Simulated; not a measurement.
# BH4N···NH3: what the fields show

```xyz
10

B     0.0710   -0.0987   -0.1842
H    -0.1286   -0.5266    0.9120
N     1.3411   -0.1846   -0.7323
H     2.1296   -0.5742   -0.2479
H     1.5545    0.1302   -1.6618
H    -0.8280    0.3348   -0.8483
N     0.0156    2.1957    1.3481
H     0.9131    2.2470    0.8887
H    -0.6852    2.4308    0.6599
H    -0.1301    1.2083    1.6031
```

Not at a stationary point (largest force 1.1 eV/Å).

Level of theory: RKS BHLYP-D4/def2-SVP.

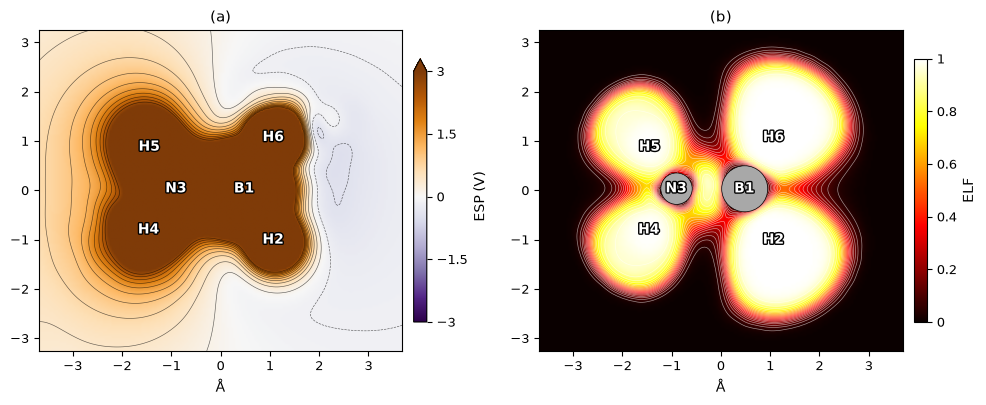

Figure 1. (a) molecular electrostatic potential; (b) electron localisation function on the plane of atoms H2, B1 and H6. Grey discs cover the atomic cores in the ELF map.

### Interpret the plot.

- The section cuts through B, H and N sites.
- B–N (1.39 Å): the ELF peaks at about 0.95 between the atoms (a polar covalent bond).
- N–H (1.00 Å): the ELF climbs to about 1 towards the hydrogen, as it does in any bond to H: a covalent bond by its length.
- B–H (1.19 Å): the ELF climbs to about 1 towards the hydrogen: an ordinary covalent bond to hydrogen.
- Outside the dense part of the complex the potential is most negative (−0.5 V) near H6.

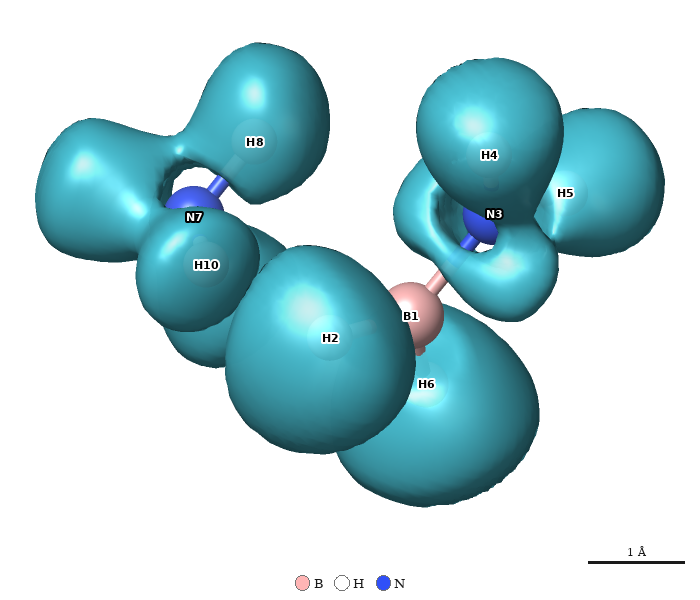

Figure 2. Isosurface of the electron localisation function at 0.8 (cyan), seen at a tilt. Core shells and regions of very low density are left out.

### What do the ELF domains correspond to?

The ELF exceeds this value in two regions around hydrogen nuclei and two joined regions spread over several atoms (H, N), in which their bonds and any lone pairs are merged.


B1···H10 (2.22 Å): the ELF dips to about 0.10 between them.

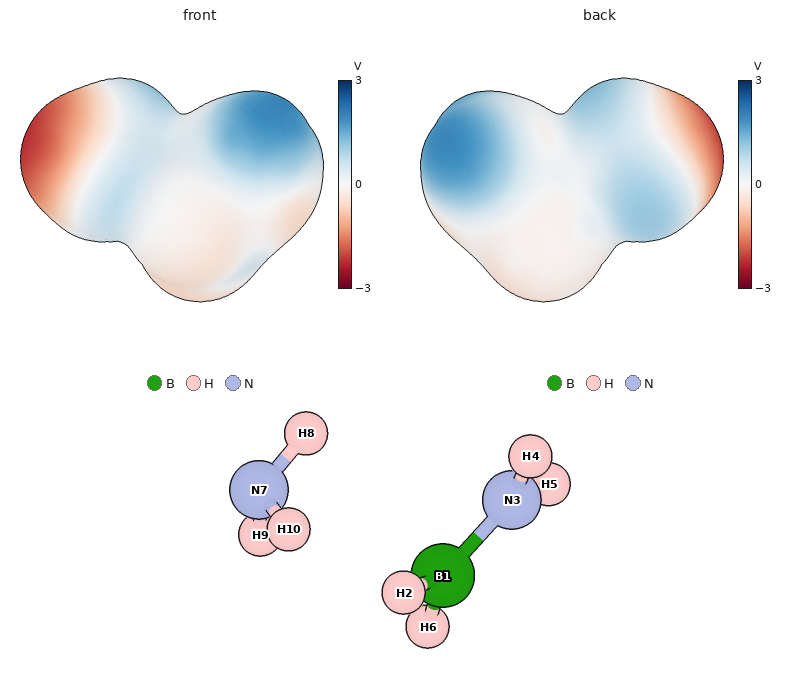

Figure 3. The electrostatic potential painted on the density surface at 0.002 e/bohr³, seen from the front and from behind; red is negative and blue positive. The bare structure is drawn below in the same view.

### Describe the electrostatic potential map.

The most negative region (about −2.1 V) lies over N7, the most positive (about +1.9 V) over H4 and H5. N7 is a likely acceptor of a hydrogen bond.

Run time: the BHLYP-D4/def2-SVP relaxation behind this (10 atoms in its input) took 16 s on 2 threads of Arm Neoverse V1, with a peak memory of 0.14 GiB. The command was `dft run input.yaml --threads 2 --pin off --max-ram 3072MiB --backend cpu --events-out ev --progress --plain --runs-dir out`. The host was shared, and the program was a development build.
